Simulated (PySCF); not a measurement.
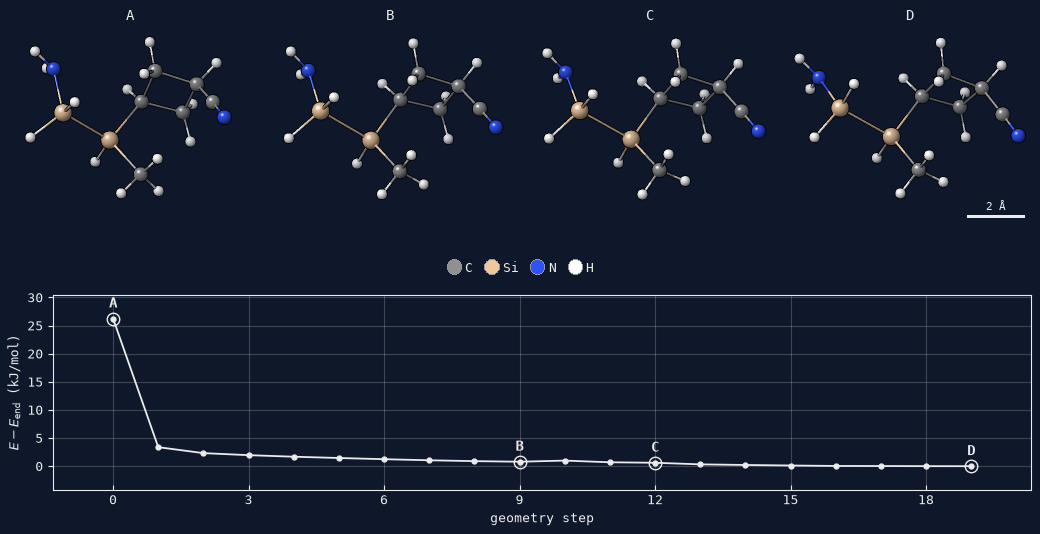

Frames of a relaxation of C$_{6}$H$_{14}$N$_{2}$Si$_{2}$, marked on the history of the run. Style: ball-and-stick. Shown at a tilt.

The start comes from GFN2-xTB. Its atoms were then displaced at random by about 0.01 Å.

All numbers below come from PBE0-D3(BJ)/def2-SVP geometry optimisation, gas phase in PySCF. 

**Describe the path.**

Over 19 geometry steps the energy falls by 26.2 kJ/mol. The atom that moves furthest after the best rigid fit is an H atom (1.03 Å). By element the largest moves are H 1.03 Å, N 1.01 Å, C 0.65 Å, Si 0.21 Å. Among the contacts that change: H–Si 1.455 → 1.507 Å, C–H 1.055 → 1.101 Å, C–Si 1.927 → 1.882 Å, C–C 1.426 → 1.452 Å. Bond angles that change, for instance: Si–Si–H 114.3° → 108.9°, Si–Si–H 115.4° → 110.2°, N–Si–H 102.2° → 106.9°. Among other motions, torsion angles change about Si–Si by about 25°, C–Si by about 20°. From step 0 to 9: an N atom moves most (0.67 Å), energy −25.5 kJ/mol. From step 9 to 12: an N atom moves most (0.23 Å), energy −0.18 kJ/mol. From step 12 to 19: an H atom moves most (0.46 Å), energy −0.61 kJ/mol.

Run time: the PBE0-D3(BJ)/def2-SVP geometry optimisation behind this (24 atoms in its input) took 17 min of wall time on one thread of Arm Neoverse N1, with a peak memory of 1.1 GiB. The host was shared with other jobs.
